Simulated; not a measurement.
# HfO2 monolayer (2H): modes against uniaxial strain along the armchair direction, normal to a, with the width clamped, part 2 of 2

Aim: how do the optical modes of HfO2 monolayer (2H) shift and split under this strain?

DFT PBE, scalar-relativistic, plane waves, PAW; PAW set soft_1.

So far, highest optical mode at the zone centre (no LO-TO term) (cm⁻¹): step 5 (zone-centre response at rest) 682.

## (7) Zone-centre modes of the member: uniaxial strain of +5 % along the armchair direction, normal to a, with the width clamped

The zone-centre modes follow for uniaxial strain of +5 % along the armchair direction, normal to a, with the width clamped.

Input file input.yaml:

```yaml
crystal:
  lattice:
    - [3.1181450886, 0.0, 0.0]
    - [-1.5590725443, 2.8354125024, 0.0]
    - [0.0, 0.0, 28.7]
  atoms:
    - { symbol: Hf, position: [0.3324998899, 0.6649997799, 0.3484320557] }
    - { symbol: O, position: [0.6670833884, 0.3341667768, 0.3886979232] }
    - { symbol: O, position: [0.6670833884, 0.3341667768, 0.3081661882] }
  periodic: [true, true, false]
kpoints:
  mp_grid: { grid: [12, 12, 1] }
hamiltonian:
  xc: pbe
  pseudopotentials: { kind: paw, paw: { folder: soft_1 } }
scf:
  occupations: { method: fixed }
output:
  eigenvalues: true
phonons:
  method: dfpt
```

The run is started by

```console
$ dft run input.yaml --threads 4 --pin off --max-ram 16384MiB --backend cpu --events-out ev --progress --plain --runs-dir out
```

Numbers of over 12 decimals in the logs are rounded to 6 here.

The log of the run:

```text
[...]
Crystal: 3 atoms, lattice volume = 253.743 Å³
Basis set: ecut = 420 eV, 4979 PW (Γ), exchange–correlation on 48×48×384 points (8 copies of the dense FFT grid, shifted against one another)
Bands: 23, of which v1, the nominal top of the filled ones, is band 19 counted from 1 (18 counted from 0)
Symmetry: 4 space group operations
k-points: 43 of 144 (irreducible under 2 space group operations, time reversal used)
[...]
SCF iter   1: F=—  HF=-16864.362650 eV  |F-HF|=—  |Δ(HF+E_count)|=         —  Δρ=7.45e-2  dr2=1.67e1  ethr=3.10e-3  ⟨swp⟩=6.9  Hψ=5228  notcnv=0  defer=76
[...]
SCF iter  12: F=-16860.105768 eV  HF=-16860.105768 eV  |F-HF|=1.46e-11  |Δ(HF+E_count)|=  2.91e-11  Δρ=1.96e-7  dr2=5.80e-11  ethr=1.00e-12  ⟨swp⟩=17.0  Hψ=10755  notcnv=0
SCF 1 converged in 12 iterations: F = -16860.105768 eV  dr2 = 5.80e-11
[...]
SCF converged after 12 iterations
Free energy (F): -16860.105768 eV
[...]
Internal energy: -16860.105768 eV  (E = F + TS)
E sigma→0 (E₀):  -16860.105768 eV
Fermi energy:    -7.889119 eV
[...]
--- Band table (eV; the first three rows and the last of 43) ---
  k-point 0: bands = [... 15 lower, -10.9424, -9.7707, -9.7496, -8.0818, -4.6627, -3.0936, -2.3424, -1.9001]
  k-point 1: bands = [... 15 lower, -10.8581, -9.8540, -9.8187, -8.0394, -4.4605, -3.3558, -2.0961, -2.0381]
  k-point 2: bands = [... 15 lower, -10.6266, -10.0568, -9.9988, -7.9706, -4.6774, -2.8664, -2.3215, -1.7378]
  k-point 42: bands = [... 15 lower, -10.9971, -10.0761, -9.8635, -7.9665, -6.0645, -2.5932, -1.6217, -0.5270]
[...]
ASR residual: 1.082e-4 → 0.000e0 eV/Å²; symmetrization residual: 4.298e-6 eV/Å²
[...]
ASR residual per site (eV/Å²): 9.48e-5 1.08e-4 8.50e-5
  Γ frequencies (cm⁻¹): -253.99 -236.78 0.00 0.00 0.00 318.76 333.53 508.75 678.48
[...]
```

It took 68 s on 4 threads of Arm Neoverse V2, shared host; peak memory 1.2 GiB; 4.3 min of CPU time.

This step gave:

| Item | Value |
| --- | --- |
| sum-rule residual before enforcement | 1.08e-4 eV/Å² |
| point group | mm2 |
| highest optical mode at the zone centre (no LO-TO term) | 678.5 cm⁻¹ |
| lowest optical zone-centre mode | -254.0 cm⁻¹ |

Without the LO-TO term. Patterns of degenerate modes are one choice out of their space. The modes at Γ (shares of kinetic energy by element, %) (negative means imaginary):

| mode | frequency (cm⁻¹) | symmetry | Hf % | O % |
| --- | --- | --- | --- | --- |
| 1 | -254.0 | B1 | 0 | 100 |
| 2 | -236.8 | A2 | 0 | 100 |
| 3 | 0.0 | acoustic | 85 | 15 |
| 4 | 0.0 | acoustic | 85 | 15 |
| 5 | 0.0 | acoustic | 85 | 15 |
| 6 | 318.8 | A1 | 15 | 85 |
| 7 | 333.5 | B2 | 15 | 85 |
| 8 | 508.8 | B1 | 15 | 85 |
| 9 | 678.5 | A1 | 0 | 100 |

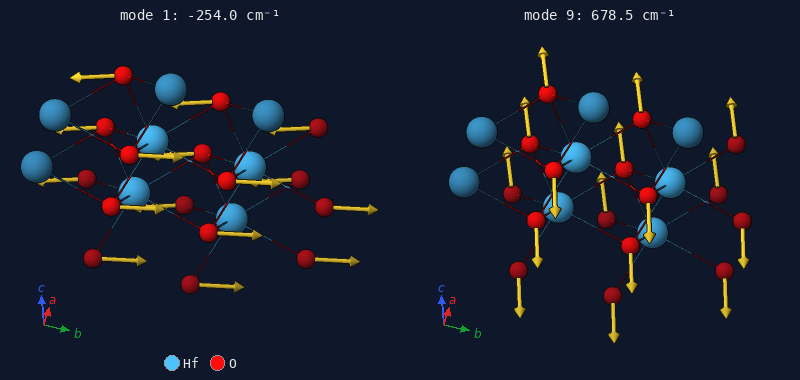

Displacement patterns of modes 1 and 9 at Γ; arrows are exaggerated. 2×2×1 cells are drawn. Some periodic images of atoms are drawn too.

The lowest optical mode is imaginary, 254.0i cm⁻¹, so the energy falls along it, and the highest lies at 678.5 cm⁻¹.

## (8) Relaxation of a member: uniaxial strain of -3 % along the armchair direction, normal to a, with the width clamped

The cell takes a uniaxial strain of -3 % along the armchair direction, normal to a, with the width clamped. The cell is held, and the atoms relax in it.

input.yaml, the sections that differ from step 7:

```yaml
crystal:
  lattice:
    - [3.1181450886, 0.0, 0.0]
    - [-1.5590725443, 2.6193810736, 0.0]
    - [0.0, 0.0, 28.7]
  atoms:
    - { symbol: Hf, position: [0.3326456588, 0.6652913177, 0.3484320557] }
    - { symbol: O, position: [0.6670105039, 0.3340210078, 0.3892069864] }
    - { symbol: O, position: [0.6670105039, 0.3340210078, 0.307657125] }
  periodic: [true, true, false]
output:
  forces: true
  stress: true
  eigenvalues: true
relax:
  adjacent_minimum: "off"
  f_tol: 0.001
  max_steps: 60
# kpoints, hamiltonian, scf: as in step 7
# phonons: removed
```

The log of the run:

```text
[...]
Crystal: 3 atoms, lattice volume = 234.410 Å³
Basis set: ecut = 420 eV, 4547 PW (Γ), exchange–correlation on 48×48×384 points (8 copies of the dense FFT grid, shifted against one another)
Bands: 23, of which v1, the nominal top of the filled ones, is band 19 counted from 1 (18 counted from 0)
Symmetry: 4 space group operations
[...]
--- Relaxed structure (5 steps of the walk, 5 accepted, 0 SCFs on fresh bases) ---
  F+E_penalty+E_count = -16860.16699808 eV   max|allowed force component| = 1.011e-4 eV/Å
  cell:  # Å, volume = 234.4104 Å³
    - [3.1181450886, 0.0, 0.0]
    - [-1.5590725443, 2.6193810736, 0.0]
    - [0.0, 0.0, 28.7]
  atoms:
    - { symbol: Hf, position: [0.332119, 0.664238, 0.3484320557] }
    - { symbol: O, position: [0.667274, 0.334548, 0.389300] }
    - { symbol: O, position: [0.667274, 0.334548, 0.307564] }
[key lines of the parts left out:]
SCF converged after 4 iterations
Free energy (F): -16860.166998 eV
Fermi energy:    -8.299670 eV
P = ½ c Tr σ = 3.9094 N/m
```

It took 25 s on 4 threads; peak memory 0.62 GiB; 96 s of CPU time.

No atom moved by 0.005 Å in the relaxation.

This step gave:

| Quantity | Value |
| --- | --- |
| gap on the k-mesh | 2.127 eV |
| area per atom | 2.723 Å² |

The largest force component left is 0.10 meV/Å.

## (9) Modes of this member: uniaxial strain of -3 % along the armchair direction, normal to a, with the width clamped

The zone-centre modes follow for uniaxial strain of -3 % along the armchair direction, normal to a, with the width clamped.

input.yaml, the sections that differ from step 8:

```yaml
crystal:
  lattice:
    - [3.1181450886, 0.0, 0.0]
    - [-1.5590725443, 2.6193810736, 0.0]
    - [0.0, 0.0, 28.7]
  atoms:
    - { symbol: Hf, position: [0.3321190024, 0.6642380047, 0.3484320557] }
    - { symbol: O, position: [0.6672738321, 0.3345476643, 0.3893004181] }
    - { symbol: O, position: [0.6672738321, 0.3345476643, 0.3075636933] }
  periodic: [true, true, false]
output:
  eigenvalues: true
phonons:
  method: dfpt
# kpoints, hamiltonian, scf: as in step 8
# relax: removed
```

The log of the run:

```text
[...]
Crystal: 3 atoms, lattice volume = 234.410 Å³
Basis set: ecut = 420 eV, 4547 PW (Γ), exchange–correlation on 48×48×384 points (8 copies of the dense FFT grid, shifted against one another)
Bands: 23, of which v1, the nominal top of the filled ones, is band 19 counted from 1 (18 counted from 0)
Symmetry: 4 space group operations
[...]
k-point 2: bands = [... 15 lower, -10.9796, -10.3475, -10.2819, -8.3571, -4.7991, -2.0599, -2.0301, -1.8710]
  k-point 42: bands = [... 15 lower, -11.2283, -10.2240, -9.9200, -8.4529, -6.1730, -2.3009, -0.7368, -0.0650]
[...]
ASR residual: 1.548e-4 → 0.000e0 eV/Å²; symmetrization residual: 4.099e-6 eV/Å²
[...]
ASR residual per site (eV/Å²): 1.22e-5 1.37e-4 1.55e-4
  Γ frequencies (cm⁻¹): -132.67 -125.39 0.00 0.00 0.00 381.27 383.62 559.67 684.88
[...]
[key lines of the parts left out:]
SCF converged after 12 iterations
Free energy (F): -16860.166998 eV
Fermi energy:    -8.299679 eV
```

It took 61 s on 4 threads; peak memory 1.1 GiB; 3.9 min of CPU time.

This step gave:

```yaml
sum_rule_residual_before_enforcement: 1.55e-4 eV/Å²
highest_optical_mode_at_the_zone_centre_no_lo_to_term: 684.9 cm⁻¹
lowest_optical_zone_centre_mode: -132.7 cm⁻¹
```

Without the LO-TO term. Patterns of degenerate modes are one choice out of their space. The modes at Γ (shares of kinetic energy by element, %) (negative means imaginary):

| mode | frequency (cm⁻¹) | symmetry | Hf % | O % |
| --- | --- | --- | --- | --- |
| 1 | -132.7 | B1 | 0 | 100 |
| 2 | -125.4 | A2 | 0 | 100 |
| 3 | 0.0 | acoustic | 85 | 15 |
| 4 | 0.0 | acoustic | 85 | 15 |
| 5 | 0.0 | acoustic | 85 | 15 |
| 6 | 381.3 | B2 | 15 | 85 |
| 7 | 383.6 | A1 | 15 | 85 |
| 8 | 559.7 | B1 | 15 | 85 |
| 9 | 684.9 | A1 | 0 | 100 |

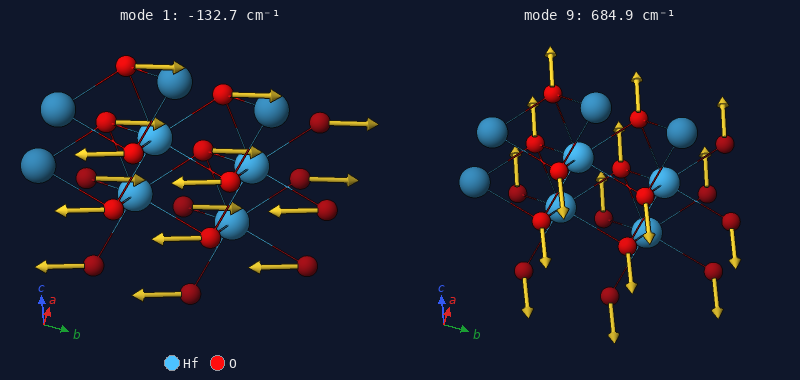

Displacement patterns of modes 1 and 9 at Γ; arrows are exaggerated. 2×2×1 cells are drawn. Some periodic images of atoms are drawn too.

The lowest optical mode is imaginary, 132.7i cm⁻¹, so the energy falls along it, and the highest lies at 684.9 cm⁻¹.

## (10) The series together

The members are set side by side, also those not shown above.

Energies are extrapolated to zero smearing, and E0 is that at rest; imaginary frequencies occur in the series; the cell is clamped and the atoms are relaxed. State of the crystal along the series:

| strain (%) | E - E0 (meV/atom) | gap on mesh (eV) |
| --- | --- | --- |
| -3 | 13.59 | 2.127 |
| -2 | 5.998 | 2.099 |
| -1 | 1.482 | 2.07 |
| 0 | 0 | 2.04 |
| 1 | 1.44 | 2.002 |
| 2 | 5.694 | 1.961 |
| 3 | 12.63 | 1.918 |
| 4 | 22.12 | 1.873 |
| 5 | 34 | 1.825 |

Optical modes are counted from below at rest and tracked from member to member by their patterns, and modes that stay within 0.3 cm⁻¹ of each other stand once; labels, where given, are those at rest, then, where named, those of the strained cell; imaginary frequencies occur in the series; the cell is clamped and the atoms are relaxed. Optical modes along the series:

| strain (%) | optical mode 1 E'' single part (cm⁻¹) | optical mode 2 E'' to A2 single part (cm⁻¹) | optical mode 3 E' to A1 single part (cm⁻¹) | optical mode 4 E' single part (cm⁻¹) | optical mode 5 A2'' (cm⁻¹) | optical mode 6 A1' to A1 (cm⁻¹) |
| --- | --- | --- | --- | --- | --- | --- |
| -3 | -132.7 | -125.4 | 383.6 | 381.3 | 559.7 | 684.9 |
| -2 | -149.9 | -148 | 377.2 | 374.9 | 552.7 | 684 |
| -1 | -166.6 | -166.7 | 370.1 | 368.6 | 545.8 | 683.2 |
| 0 | -182.7 | -182.7 | 362.4 | 362.4 | 539 | 682.4 |
| 1 | -198.2 | -196.6 | 354.3 | 356.4 | 532.4 | 681.6 |
| 2 | -213.2 | -208.7 | 345.8 | 350.4 | 526 | 680.8 |
| 3 | -227.6 | -219.4 | 336.9 | 344.6 | 519.9 | 680 |
| 4 | -241.2 | -228.8 | 327.9 | 339 | 514.1 | 679.3 |
| 5 | -254 | -236.8 | 318.8 | 333.5 | 508.8 | 678.5 |

Value and slope at zero strain of a cubic (a lower polynomial where under five rows exist) through the rows within 2 % of rest. Slopes at rest:

| mode | frequency (cm⁻¹) | shift per percent of strain (cm⁻¹) |
| --- | --- | --- |
| optical mode 3 E' to A1 single part | 362.5 | -7.91 |
| optical mode 4 E' single part | 362.5 | -6.12 |
| optical mode 5 A2'' | 539 | -6.69 |
| optical mode 6 A1' to A1 | 682.4 | -0.79 |

## (11) What came out

```yaml
members: 9
highest_optical_mode_at_the_zone_centre_no_lo_to_term_at_rest: 682.4 cm⁻¹
optical_mode_3_e_to_a1_single_part_shift_per_percent: -7.91 cm⁻¹
optical_mode_4_e_single_part_shift_per_percent: -6.12 cm⁻¹
optical_mode_5_a2_shift_per_percent: -6.69 cm⁻¹
optical_mode_6_a1_to_a1_shift_per_percent: -0.79 cm⁻¹
```

**Reading.** The strain lowers the symmetry: the level at 362.4 cm⁻¹ splits, into 318.8 and 333.5 cm⁻¹ at +5 %. The fastest shift in the table of slopes is -7.9 cm⁻¹ for each percent (optical mode 3 E' to A1 single part). The width is clamped, so the contraction across the strain that a free sheet shows is left out. A mode is imaginary at strain (%) -3, -2, -1, 0, 1, 2, 3, 4 and 5, where this structure is not a minimum. These are harmonic frequencies at zero temperature: anharmonic shifts, linewidths and thermal expansion are left out. Spin-orbit coupling is left out, which can matter for the heavy elements here. The starting cell was built on a prototype and not taken from a measurement. Only the zone centre was solved, so an instability at another wavevector cannot show here. In a sheet the LO-TO splitting vanishes at the zone centre, so no such term is missing here.

[Logs are printed without paths, hosts, clocks, repeated set-up lines and the standing remarks that a program may print on its own settings, such as how far it seeks lower states.]

[Hosts, paths, dates, database ids (printed as entryN), source tags and the programs' standing remarks are cut or masked in the printed files.]
